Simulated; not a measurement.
# Geometry relaxation, with input and output: C₂H₄B

- system: C₂H₄B, multiplicity 2
- method: UKS PBE0-D4/def2-TZVP

Figures and captions count atoms from 1; the log counts them from 0 in places.

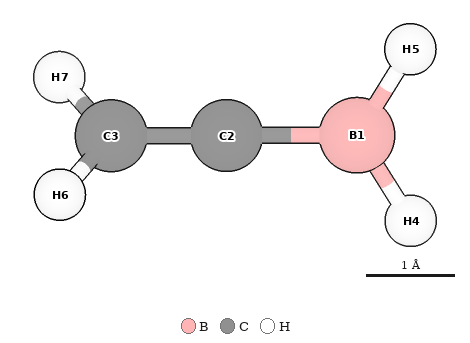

Figure 1. The starting structure (ball-and-stick view, seen at a tilt; atoms are numbered from 1 in the order of the input). Bond lengths as drawn: B–C 1.49 Å, B–H 1.22 Å, C–C 1.31 Å and C–H 1.11 Å.

**Input file**
```yaml
crystal:
  periodic: [false, false, false]
  atoms:
    - { symbol: B, position_ang: [-1.086889, 0.42862, -0.781446] }
    - { symbol: C, position_ang: [0.061519, -0.024648, 0.044696] }
    - { symbol: C, position_ang: [1.077169, -0.424855, 0.774433] }
    - { symbol: H, position_ang: [-2.098731, -0.246672, -0.841349] }
    - { symbol: H, position_ang: [-1.016373, 1.476277, -1.398718] }
    - { symbol: H, position_ang: [1.665089, -1.329489, 0.517779] }
    - { symbol: H, position_ang: [1.398216, 0.120758, 1.684605] }
magnetization:
  spin_polarized: true
  initial_magnetization: 1
basis:
  gaussian: { orbitals: def2-TZVP }
hamiltonian:
  xc: pbe0
  dispersion: d4
output:
  forces: true
relax:
  f_tol: 0.003
  max_steps: 120
```

Launch command:
```bash
dft run input.yaml --threads 1 --pin off --max-ram 2560MiB --backend cpu --events-out ev --progress --plain --runs-dir out
```

**Log**
```
The last accepted step is kept in [file] (removed where the run ends without a failure and the disk answers)
Engine: dft, aarch64-unknown-linux-gnu
Functional definition: PBE0
  parameter a = 0.25
  parameter kappa = 0.804
  parameter beta = 0.06672455060314922
  exchange = (1 - a)*pbe_x(kappa = kappa, mu = beta*pi^2/3) + a*exact_x
  correlation = pbe_c(beta = beta)
705 factors; their error is unknown
mean field evaluation 1: about -2806.0014 eV, gradient 2.7e1 eV
mean field evaluation 2: about -2806.0473 eV, gradient 2.6e1 eV
mean field evaluation 4: about -2809.8139 eV, gradient 1.1e0 eV
mean field evaluation 8: about -2809.8230 eV, gradient 7.1e-2 eV
mean field evaluation 16: about -2809.8200 eV, gradient 4.4e-4 eV
mean field -2809.81997152 eV, -103.2589793889 hartree, gradient 4.3e-5 eV, S^2 0.756159; 0 other end points of the search recorded, 0 dependent functions left out
the calculation of the forces begins
reference -2809.82000127 eV, -103.2589804822 hartree; 11, 10 occupied and 106, 107 virtual orbitals, 705 factors
relax step   1: F+E_penalty+E_count = -2809.88748557 eV  Δ(F+E_penalty+E_count) = +0.000e0 eV  max|allowed force component| = 6.959e-1 eV/Å  Δτ_max = 0.0000 Å  (32 SCF iters, accepted)
these checks for a lower state are left out or cut short: starts, cluster_reference, orbital_swaps, neighbouring_geometries, increment
705 factors; their error is unknown
mean field -2809.85928496 eV, -103.2604241311 hartree, gradient 6.2e-5 eV, S^2 0.756129; 0 other end points of the search recorded, 0 dependent functions left out
the calculation of the forces begins
reference -2809.85931460 eV, -103.2604252203 hartree; 11, 10 occupied and 106, 107 virtual orbitals, 705 factors
relax step   2: F+E_penalty+E_count = -2809.92707413 eV  Δ(F+E_penalty+E_count) = -3.959e-2 eV  max|allowed force component| = 2.759e-1 eV/Å  Δτ_max = 0.0806 Å  (39 SCF iters, accepted)
these checks for a lower state are left out or cut short: starts, cluster_reference, orbital_swaps, neighbouring_geometries, increment
705 factors; their error is unknown
mean field evaluation 32: about -2809.8468 eV, gradient 2.6e-5 eV
mean field -2809.84677242 eV, -103.2599643038 hartree, gradient 2.6e-5 eV, S^2 0.756104; 0 other end points of the search recorded, 0 dependent functions left out
the calculation of the forces begins
reference -2809.84680206 eV, -103.2599653933 hartree; 11, 10 occupied and 106, 107 virtual orbitals, 705 factors
relax step   3: F+E_penalty+E_count = -2809.91466437 eV  Δ(F+E_penalty+E_count) = +1.241e-2 eV  max|allowed force component| = 4.436e-1 eV/Å  Δτ_max = 0.0575 Å  (38 SCF iters, rejected (line search))
these checks for a lower state are left out or cut short: starts, cluster_reference, orbital_swaps, neighbouring_geometries, increment
705 factors; their error is unknown
mean field -2809.86438454 eV, -103.2606115374 hartree, gradient 2.1e-5 eV, S^2 0.756091; 0 other end points of the search recorded, 0 dependent functions left out
the calculation of the forces begins
reference -2809.86441417 eV, -103.2606126264 hartree; 11, 10 occupied and 106, 107 virtual orbitals, 705 factors
relax step   4: F+E_penalty+E_count = -2809.93223908 eV  Δ(F+E_penalty+E_count) = -5.165e-3 eV  max|allowed force component| = 5.833e-2 eV/Å  Δτ_max = 0.0255 Å  (39 SCF iters, accepted)
these checks for a lower state are left out or cut short: starts, cluster_reference, orbital_swaps, neighbouring_geometries, increment
705 factors; their error is unknown
mean field -2809.86504049 eV, -103.2606356432 hartree, gradient 2.5e-5 eV, S^2 0.756295; 0 other end points of the search recorded, 0 dependent functions left out
the calculation of the forces begins
reference -2809.86507014 eV, -103.2606367327 hartree; 11, 10 occupied and 106, 107 virtual orbitals, 705 factors
relax step   5: F+E_penalty+E_count = -2809.93287772 eV  Δ(F+E_penalty+E_count) = -6.386e-4 eV  max|allowed force component| = 8.711e-2 eV/Å  Δτ_max = 0.0467 Å  (37 SCF iters, accepted)
these checks for a lower state are left out or cut short: starts, cluster_reference, orbital_swaps, neighbouring_geometries, increment
705 factors; their error is unknown
mean field -2809.86513425 eV, -103.2606390887 hartree, gradient 1.6e-5 eV, S^2 0.756312; 0 other end points of the search recorded, 0 dependent functions left out
the calculation of the forces begins
reference -2809.86516391 eV, -103.2606401786 hartree; 11, 10 occupied and 106, 107 virtual orbitals, 705 factors
relax step   6: F+E_penalty+E_count = -2809.93296831 eV  Δ(F+E_penalty+E_count) = -9.059e-5 eV  max|allowed force component| = 4.130e-2 eV/Å  Δτ_max = 0.0087 Å  (37 SCF iters, accepted)
these checks for a lower state are left out or cut short: starts, cluster_reference, orbital_swaps, neighbouring_geometries, increment
705 factors; their error is unknown
mean field -2809.86517844 eV, -103.2606407128 hartree, gradient 1.4e-5 eV, S^2 0.756346; 0 other end points of the search recorded, 0 dependent functions left out
the calculation of the forces begins
reference -2809.86520812 eV, -103.2606418035 hartree; 11, 10 occupied and 106, 107 virtual orbitals, 705 factors
relax step   7: F+E_penalty+E_count = -2809.93300044 eV  Δ(F+E_penalty+E_count) = -3.213e-5 eV  max|allowed force component| = 1.482e-2 eV/Å  Δτ_max = 0.0142 Å  (38 SCF iters, accepted)
these checks for a lower state are left out or cut short: starts, cluster_reference, orbital_swaps, neighbouring_geometries, increment
705 factors; their error is unknown
mean field evaluation 64: about -2809.8650 eV, gradient 2.4e-1 eV
mean field -2809.86513844 eV, -103.2606392428 hartree, gradient 2.3e-5 eV, S^2 0.756370; 0 other end points of the search recorded, 0 dependent functions left out
the calculation of the forces begins
reference -2809.86516814 eV, -103.2606403342 hartree; 11, 10 occupied and 106, 107 virtual orbitals, 705 factors
relax step   8: F+E_penalty+E_count = -2809.93295050 eV  Δ(F+E_penalty+E_count) = +4.995e-5 eV  max|allowed force component| = 4.204e-2 eV/Å  Δτ_max = 0.0138 Å  (38 SCF iters, rejected (line search))
these checks for a lower state are left out or cut short: starts, cluster_reference, orbital_swaps, neighbouring_geometries, increment
705 factors; their error is unknown
mean field -2809.86519181 eV, -103.2606412039 hartree, gradient 1.8e-5 eV, S^2 0.756361; 0 other end points of the search recorded, 0 dependent functions left out
the calculation of the forces begins
reference -2809.86522149 eV, -103.2606422947 hartree; 11, 10 occupied and 106, 107 virtual orbitals, 705 factors
relax step   9: F+E_penalty+E_count = -2809.93301668 eV  Δ(F+E_penalty+E_count) = -1.623e-5 eV  max|allowed force component| = 1.270e-2 eV/Å  Δτ_max = 0.0068 Å  (37 SCF iters, accepted)
these checks for a lower state are left out or cut short: starts, cluster_reference, orbital_swaps, neighbouring_geometries, increment
705 factors; their error is unknown
mean field -2809.86520767 eV, -103.2606417868 hartree, gradient 1.9e-5 eV, S^2 0.756362; 0 other end points of the search recorded, 0 dependent functions left out
the calculation of the forces begins
reference -2809.86523736 eV, -103.2606428777 hartree; 11, 10 occupied and 106, 107 virtual orbitals, 705 factors
relax step  10: F+E_penalty+E_count = -2809.93303032 eV  Δ(F+E_penalty+E_count) = -1.364e-5 eV  max|allowed force component| = 9.341e-4 eV/Å  Δτ_max = 0.0018 Å  (30 SCF iters, accepted)
705 factors; their error is unknown
mean field evaluation 96: about -2809.8652 eV, gradient 4.6e-3 eV
```

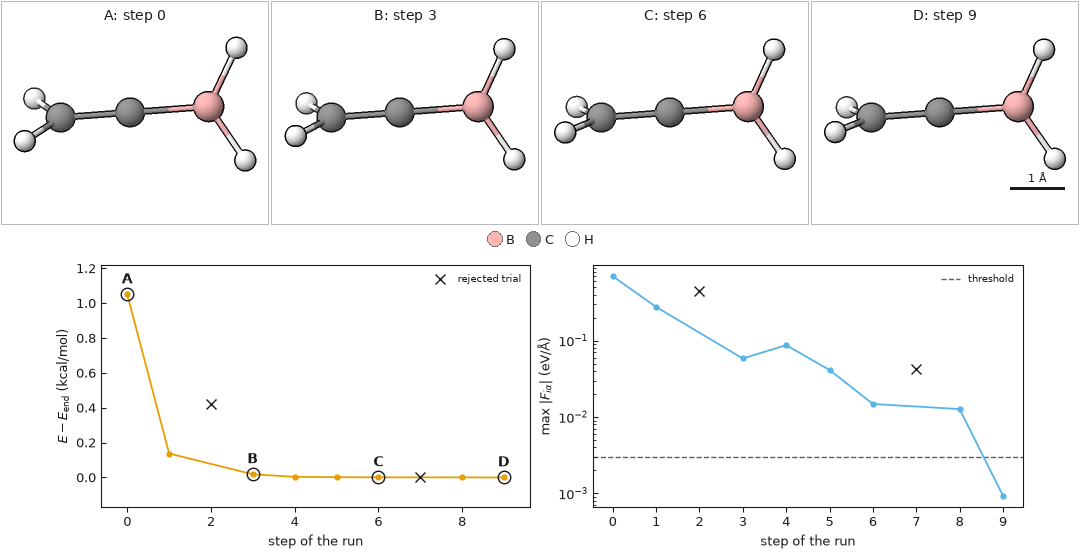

Figure 2. Frames of the relaxation (ball-and-stick view, seen at a tilt) above the curves, on which the letters mark them (the first geometry is step 0 here and step 1 in the log).

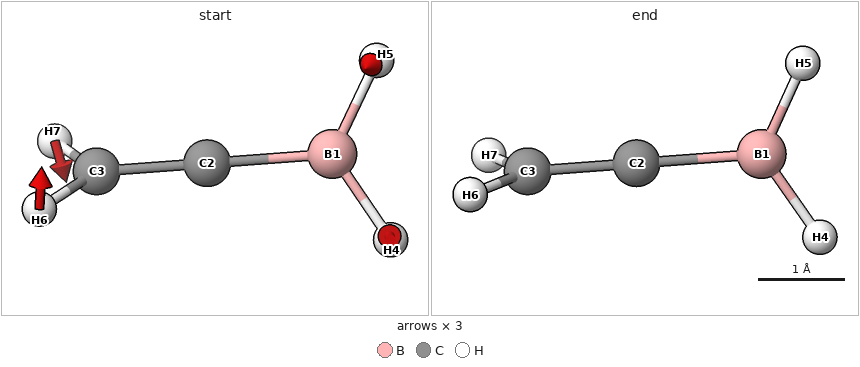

Figure 3. Before (left) and after (right) the relaxation, at one scale (ball-and-stick view, seen at a tilt). The red arrows give the displacements, magnified 3 times. The largest moves after the best rigid fit, 0.18 Å, are those of H6 and H7. Largest moves by element: H 0.18 Å, C 0.01 Å, B 0.01 Å. Among the contacts that change: B1–H4 1.218 → 1.195 Å, C2–C3 1.313 → 1.293 Å, C3–H6 1.109 → 1.089 Å. The energy falls by 1.05 kcal/mol in 9 geometry steps. The largest force component goes from 0.7 to 0.00093 eV/Å. The line search rejected the trial steps at points 2, 7 (counted from 0) and went back. (Atoms are counted from 1 in the order of the input.)

```
mean field -2809.86520767 eV, -103.2606417868 hartree, gradient 2.2e-5 eV, S^2 0.756362; 1 other end points of the search recorded, 0 dependent functions left out
the calculation of the forces begins
reference -2809.86523736 eV, -103.2606428777 hartree; 11, 10 occupied and 106, 107 virtual orbitals, 705 factors
Total energy: -2809.93306001 eV, -103.2631353142 hartree
Atom 0 at    -1.080631     0.426554    -0.777153 Å, force     0.000934    -0.000429     0.000737 eV/Å
Atom 1 at     0.067649    -0.026702     0.048617 Å, force     0.000803    -0.000290     0.000380 eV/Å
Atom 2 at     1.067202    -0.421249     0.767464 Å, force    -0.000777     0.000360    -0.000305 eV/Å
Atom 3 at    -2.120572    -0.158794    -0.713009 Å, force    -0.000592     0.000299    -0.000326 eV/Å
Atom 4 at    -0.952621     1.371836    -1.497072 Å, force    -0.000437     0.000085    -0.000417 eV/Å
Atom 5 at     1.744937    -1.202257     0.425409 Å, force    -0.000040     0.000351     0.000133 eV/Å
Atom 6 at     1.274037     0.010603     1.745743 Å, force     0.000109    -0.000375    -0.000203 eV/Å
Dipole moment:     0.237399    -0.093707     0.170732 e Å
```

**Trajectory as extended XYZ (Å, eV, eV/Å), 10 frames, from step=1 to step=10**
```
7
Properties=species:S:1:pos:R:3:forces:R:3 step=1 energy=-2809.88749
B    -1.0869    0.4286   -0.7814   -0.1902   0.0778  -0.1367
C     0.0615   -0.0246    0.0447    0.6958  -0.2740   0.4985
C     1.0772   -0.4249    0.7744   -0.3427   0.1272  -0.2493
H    -2.0987   -0.2467   -0.8413    0.4166   0.2725   0.0724
H    -1.0164    1.4763   -1.3987    0.0134  -0.4441   0.2369
H     1.6651   -1.3295    0.5178   -0.3479   0.5453   0.0894
H     1.3982    0.1208    1.6846   -0.2451  -0.3046  -0.5112
7
Properties=species:S:1:pos:R:3:forces:R:3 step=2 energy=-2809.92707
B    -1.0796    0.4259   -0.7762   -0.1976   0.0760  -0.1393
C     0.0630   -0.0265    0.0474    0.2759  -0.1110   0.2034
C     1.0659   -0.4232    0.7698    0.0180   0.0070  -0.0385
H    -2.1006   -0.2115   -0.7811    0.1587   0.1030   0.0090
H    -0.9800    1.4281   -1.4354   -0.0089  -0.1638   0.0993
H     1.6937   -1.2717    0.4695   -0.1640   0.2119   0.0709
H     1.3377    0.0789    1.7060   -0.0821  -0.1231  -0.2048
7
Properties=species:S:1:pos:R:3:forces:R:3 step=3 energy=-2809.91466 accepted=F
B    -1.0781    0.4264   -0.7732   -0.0490   0.0712  -0.1137
C     0.0803   -0.0111    0.0360    0.0451   0.0313  -0.0361
C     1.0945   -0.3900    0.7410   -0.1414  -0.3333   0.4436
H    -2.0932   -0.2058   -0.7517    0.0191   0.0114   0.0206
H    -0.9823    1.4086   -1.4489   -0.0234  -0.0075   0.0010
H     1.6809   -1.2708    0.4705    0.0707   0.1867  -0.0730
H     1.2980    0.0427    1.7264    0.0789   0.0402  -0.2424
7
Properties=species:S:1:pos:R:3:forces:R:3 step=4 energy=-2809.93224
B    -1.0792    0.4256   -0.7759   -0.0025   0.0027  -0.0027
C     0.0670   -0.0267    0.0483   -0.0571   0.0211  -0.0391
C     1.0663   -0.4208    0.7668    0.0583  -0.0241   0.0406
H    -2.0984   -0.1984   -0.7642   -0.0047   0.0008   0.0062
H    -0.9726    1.4106   -1.4443    0.0021   0.0004  -0.0086
H     1.6985   -1.2531    0.4593    0.0043   0.0123   0.0054
H     1.3184    0.0627    1.7100   -0.0005  -0.0131  -0.0019
7
Properties=species:S:1:pos:R:3:forces:R:3 step=5 energy=-2809.93288
B    -1.0799    0.4263   -0.7765   -0.0478   0.0180  -0.0344
C     0.0662   -0.0264    0.0478    0.0871  -0.0324   0.0605
C     1.0666   -0.4211    0.7670   -0.0282   0.0111  -0.0190
H    -2.1120   -0.1750   -0.7328    0.0004   0.0030  -0.0010
H    -0.9602    1.3878   -1.4766   -0.0015  -0.0033   0.0013
H     1.7272   -1.2226    0.4391   -0.0044   0.0013  -0.0053
H     1.2919    0.0311    1.7320   -0.0057   0.0023  -0.0021
7
Properties=species:S:1:pos:R:3:forces:R:3 step=6 energy=-2809.93297
B    -1.0801    0.4263   -0.7769   -0.0243   0.0090  -0.0151
C     0.0668   -0.0266    0.0481    0.0413  -0.0143   0.0267
C     1.0667   -0.4210    0.7670   -0.0039   0.0002  -0.0006
H    -2.1142   -0.1704   -0.7271   -0.0050  -0.0008  -0.0014
H    -0.9581    1.3833   -1.4822   -0.0004   0.0021  -0.0032
H     1.7322   -1.2170    0.4353   -0.0039   0.0025  -0.0035
H     1.2867    0.0254    1.7359   -0.0038   0.0012  -0.0028
7
Properties=species:S:1:pos:R:3:forces:R:3 step=7 energy=-2809.93300
B    -1.0812    0.4277   -0.7760    0.0128  -0.0148  -0.0072
C     0.0672   -0.0264    0.0492   -0.0114   0.0084  -0.0063
C     1.0670   -0.4212    0.7673    0.0101  -0.0034   0.0092
H    -2.1182   -0.1635   -0.7188   -0.0046   0.0041   0.0041
H    -0.9544    1.3755   -1.4928   -0.0021   0.0043   0.0041
H     1.7405   -1.2075    0.4287   -0.0024   0.0008  -0.0027
H     1.2791    0.0155    1.7424   -0.0024   0.0007  -0.0012
7
Properties=species:S:1:pos:R:3:forces:R:3 step=8 energy=-2809.93295 accepted=F
B    -1.0804    0.4253   -0.7796    0.0165   0.0041   0.0420
C     0.0684   -0.0278    0.0481   -0.0414   0.0150  -0.0397
C     1.0674   -0.4215    0.7675    0.0188  -0.0087   0.0119
H    -2.1229   -0.1553   -0.7088    0.0085  -0.0018  -0.0090
H    -0.9522    1.3708   -1.4996    0.0027  -0.0114  -0.0040
H     1.7488   -1.1991    0.4246   -0.0037   0.0030  -0.0003
H     1.2709    0.0075    1.7478   -0.0013  -0.0002  -0.0010
7
Properties=species:S:1:pos:R:3:forces:R:3 step=9 energy=-2809.93302
B    -1.0802    0.4261   -0.7774   -0.0036   0.0048   0.0027
C     0.0679   -0.0267    0.0485    0.0105  -0.0060   0.0071
C     1.0675   -0.4213    0.7676   -0.0127   0.0050  -0.0085
H    -2.1201   -0.1594   -0.7137   -0.0008  -0.0022  -0.0012
H    -0.9530    1.3726   -1.4957    0.0006   0.0007  -0.0034
H     1.7438   -1.2036    0.4253    0.0013   0.0043   0.0076
H     1.2742    0.0123    1.7453    0.0048  -0.0065  -0.0043
7
Properties=species:S:1:pos:R:3:forces:R:3 step=10 energy=-2809.93303
B    -1.0806    0.4266   -0.7772    0.0009  -0.0004   0.0007
C     0.0676   -0.0267    0.0486    0.0008  -0.0003   0.0004
C     1.0672   -0.4212    0.7675   -0.0008   0.0004  -0.0003
H    -2.1206   -0.1588   -0.7130   -0.0006   0.0003  -0.0003
H    -0.9526    1.3718   -1.4971   -0.0004   0.0001  -0.0004
H     1.7449   -1.2023    0.4254    0.0000   0.0004   0.0001
H     1.2740    0.0106    1.7457    0.0001  -0.0004  -0.0002
```

**Key numbers**

- outcome: converged
- total energy: −2809.9331 eV
- mean-field energy: −2809.8652 eV
- ⟨S²⟩: 0.756
- largest force (length of the vector) at the end: 0.001 eV/Å
- hardware: 1 thread of Arm Neoverse V1, 24 GiB of memory available, shared host
- wall time: 43 s
- peak memory: 0.19 GiB
